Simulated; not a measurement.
Run report: Ni, single-point calculation

The run: single-point calculation of Ni (P6₃/mmc, 2 atoms in the cell). Method and program: DFT, PBEsol, plane waves, norm-conserving potentials.

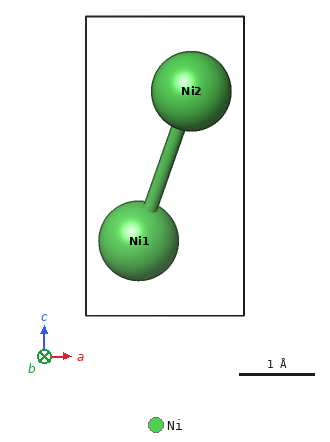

Figure 1. The input geometry (ball-and-stick view of the cell of the calculation, along the b axis; atoms are numbered from 1 in the order of the input). An atom can appear more than once, as a periodic image. Near neighbours in the periodic cell (some may lie outside the picture): Ni has 12 Ni at 2.45 to 2.46 Å.

### What the run reported

| quantity | value |
| --- | --- |
| outcome | refused by the program |
| space group (tolerance 0.01 Å) | P6₃/mmc (194) |
| hardware | 1 thread of Arm Neoverse V1, 24 GiB of memory available, shared host |

### What went wrong

Settings chosen away from the usual ones: crystal.symmetry = {"detect": false}. The program refused the input: “memory limit exceeded: the `cold-start seed` phase needs 3.08 GiB against the run's memory maximum of 3.00 GiB; largest carriers: wavefunctions 2.57 GiB, unmodelled-tail allowance 0.28 GiB, plane-wave basis 0.22 GiB, ion tables 0.01 GiB, fft grid 0.00 GiB; this run sums exchange and correlation above basis.xc_grid: 1 (its plan line states the level, which a resume's fixed deck keeps): xc box scratch, where this phase holds it, is freed by typing basis.xc_grid: 1 where that is served, the dense box, on which forces and the stress change with where the atoms sit on the grid; above 1 it holds set”

### The input
```yaml
crystal:
  lattice:
    - [2.4491343427, 0.0, 0.0]
    - [-1.2245671714, 2.1210125581, 0.0]
    - [0.0, 0.0, 4.0151071136]
  atoms:
    - { symbol: Ni, position: [0.3333333333, 0.6666666667, 0.25], spin: 1.0 }
    - { symbol: Ni, position: [0.6666666667, 0.3333333333, 0.75], spin: 1.0 }
  symmetry: { detect: false }
magnetization:
  spin_polarized: true
kpoints:
  mp_grid: { grid: [18, 18, 10] }
scf:
  occupations: { method: fermi_dirac, width: 0.1 }
hamiltonian:
  xc: pbesol
  pseudopotentials: { kind: nc }
output:
  forces: true
  stress: true
  eigenvalues: true
```

Launch command:
```bash
dft run input.yaml --threads 1 --pin off --max-ram 3072MiB --backend cpu --events-out ev --progress --plain --runs-dir out
```

### Output
```
Engine: dft, aarch64-unknown-linux-gnu
Pseudopotentials: kind: nc
Pseudopotential: Ni, nc, valence charge 18, recommended cutoff 1333.357926 eV (normal), Ni.nc.paw (PseudoDojo's, or run here from an input of PseudoDojo's: the run reads no file of this project's for it)
Functional definition: PBEsol
  exchange = pbesol_x
  correlation = pbesol_c
name one with --spill-dir DIR, on a local disk that has 453.6 MiB free on top of a fifth of its size, which is kept free (a 1 TiB disk: 205.25 GiB free)
with nothing else changed it takes a maximum of at least 3.09 GiB, with nothing to spare, and 3.39 GiB leaves up to a tenth: --max-ram 3.39GiB where that set the maximum, else more of the term that did, and with no share typed, where 3.39 GiB is over 0.88 of the host's memory or its container's limit, a share of 0.88 or more that holds the maximum too (--max-ram-frac F), where one does; The budget is ten elevenths of this run's memory maximum, which was set by `override`, `--max-ram`. Only more of that lifts it, as far as the next of its terms, where there is one: `probe`, the memory found free on the host or within its container's limit (plus what this process already holds); `hard-limit-fraction`, `--max-ram-frac`'s share of the host's memory or its container's limit, at most the whole. Or run on fewer --threads (every phase holds memory for each worker), or reduce the deck (k-points, bands, cutoff, basis.xc_grid; a resume cannot: its deck is fixed); --dry-run prints the memory plan (there is none under scf.eigensolver.kind: dense, nor of a phonons: deck that is refused for the q-mesh of its integrals; under relax.cell it leaves out what runs after the relaxation; the manual's page Python interface lists what else it leaves out, under The engine at run.memory_plan())
```

Timing: the run behind this (2 atoms in its input) lasted 24 s of wall time on one thread of Arm Neoverse V1. The machine was shared, so the time is rough. The program was a development build.
